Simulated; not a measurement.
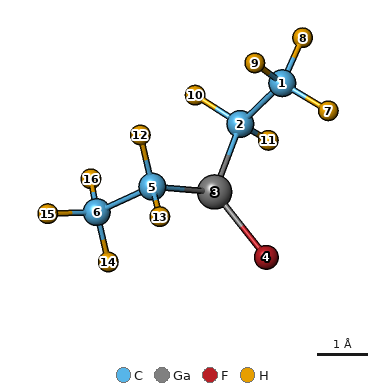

C4H10FGa (coarse preliminary run), before the relaxation. The picture is a ball-and-stick view, seen from a free direction.

The start comes from a force field.

Computed with RKS PBE-D4/def2-SVP.

Input file:
```yaml
crystal:
  periodic: [false, false, false]
  atoms:
    - {symbol: C, position_ang: [-1.307200, 1.719400, -0.685500]}
    - {symbol: C, position_ang: [-1.057200, 0.327900, -1.092900]}
    - {symbol: Ga, position_ang: [0.543300, -0.052300, -0.600700]}
    - {symbol: F, position_ang: [1.861100, 0.461000, -1.516500]}
    - {symbol: C, position_ang: [0.993600, -0.336200, 1.118900]}
    - {symbol: C, position_ang: [0.976700, -1.825100, 1.008100]}
    - {symbol: H, position_ang: [-0.606300, 2.448200, -1.188300]}
    - {symbol: H, position_ang: [-2.348600, 2.050200, -1.014600]}
    - {symbol: H, position_ang: [-1.259000, 1.891700, 0.445300]}
    - {symbol: H, position_ang: [-1.759400, -0.358700, -0.564400]}
    - {symbol: H, position_ang: [-1.151600, 0.212500, -2.171400]}
    - {symbol: H, position_ang: [0.248200, 0.006100, 1.891200]}
    - {symbol: H, position_ang: [1.945900, 0.042400, 1.448400]}
    - {symbol: H, position_ang: [1.704200, -2.146200, 0.275700]}
    - {symbol: H, position_ang: [1.214900, -2.320900, 1.993000]}
    - {symbol: H, position_ang: [-0.021500, -2.142500, 0.697700]}
basis:
  gaussian: {orbitals: def2-SVP}
hamiltonian: {xc: pbe, dispersion: d4}
relax: {f_tol: 0.03, max_steps: 200}
```

Command:
```bash
dft run in.yaml --threads 4 --pin off --events-out ev --progress --plain --max-ram 11315MiB
```

### Predict the outcome.

The energy falls by 44.4 kcal/mol in 19 accepted moves (21 points after the start). Largest force component: 5.3 eV/Å at the start, 0.02 eV/Å at the end. The line search rejected the trial steps at points 18, 19 of the run, counted from 0. The forces were under the threshold at step 9 (counted from 0), but the run went on from there. H16 moves most after the best rigid fit: 0.96 Å. By element the largest moves are H 0.96 Å, C 0.62 Å, F 0.32 Å, Ga 0.30 Å. Near-neighbour distances that change, for instance: C2–Ga3 1.717 → 1.983 Å, Ga3–C5 1.800 → 1.983 Å, Ga3–F4 1.685 → 1.794 Å, C1–C2 1.471 → 1.538 Å. Bond angles that change, for instance: Ga3–C5–C6 94.8° → 112.6°, C2–Ga3–C5 122.8° → 137.0°, Ga3–C5–H13 117.3° → 106.0°.

Step by step:

| step | E − E(0), kcal/mol | largest force component, eV/Å | note |
| --- | --- | --- | --- |
| 0 | 0.00 | 5.2706 |  |
| 1 | -34.42 | 2.0310 |  |
| 2 | -41.53 | 0.7685 |  |
| 3 | -43.09 | 0.3101 |  |
| 4 | -43.84 | 0.1584 |  |
| 5 | -44.06 | 0.1676 |  |
| 6 | -44.16 | 0.0971 |  |
| 7 | -44.20 | 0.0332 |  |
| 8 | -44.21 | 0.0309 |  |
| 9 | -44.22 | 0.0221 |  |
| 10 | -44.23 | 0.0337 |  |
| 11 | -44.23 | 0.0987 |  |
| 12 | -44.26 | 0.0635 |  |
| 13 | -44.28 | 0.0448 |  |
| 14 | -44.28 | 0.1384 |  |
| 15 | -44.33 | 0.0528 |  |
| 16 | -44.35 | 0.0277 |  |
| 17 | -44.39 | 0.0314 |  |
| 18 | -44.27 | 0.2201 | rejected |
| 19 | -44.26 | 0.1227 | rejected |
| 20 | -44.40 | 0.0123 |  |
| 21 | -44.45 | 0.0204 |  |

Final geometry:

```xyz
16

C    -1.5408    2.1876   -1.0019
C    -1.3588    0.6658   -1.1353
Ga    0.3621    0.0343   -0.3789
F     1.7044    0.1863   -1.5595
C     0.9995   -0.7230    1.3391
C     1.4323   -2.1938    1.2138
H    -0.7272    2.7479   -1.5079
H    -2.4975    2.5268   -1.4544
H    -1.5551    2.5166    0.0588
H    -2.1916    0.1236   -0.6387
H    -1.3639    0.3626   -2.2037
H     0.2097   -0.6004    2.1104
H     1.8580   -0.0901    1.6536
H     2.2276   -2.3260    0.4511
H     1.8314   -2.5870    2.1736
H     0.5869   -2.8537    0.9240
```

After the run, drawn alike:

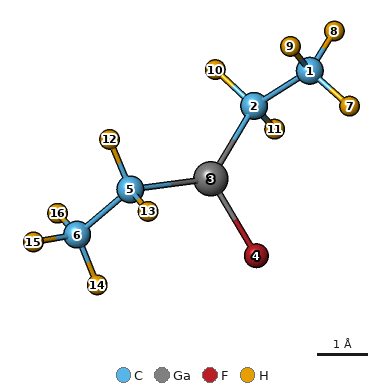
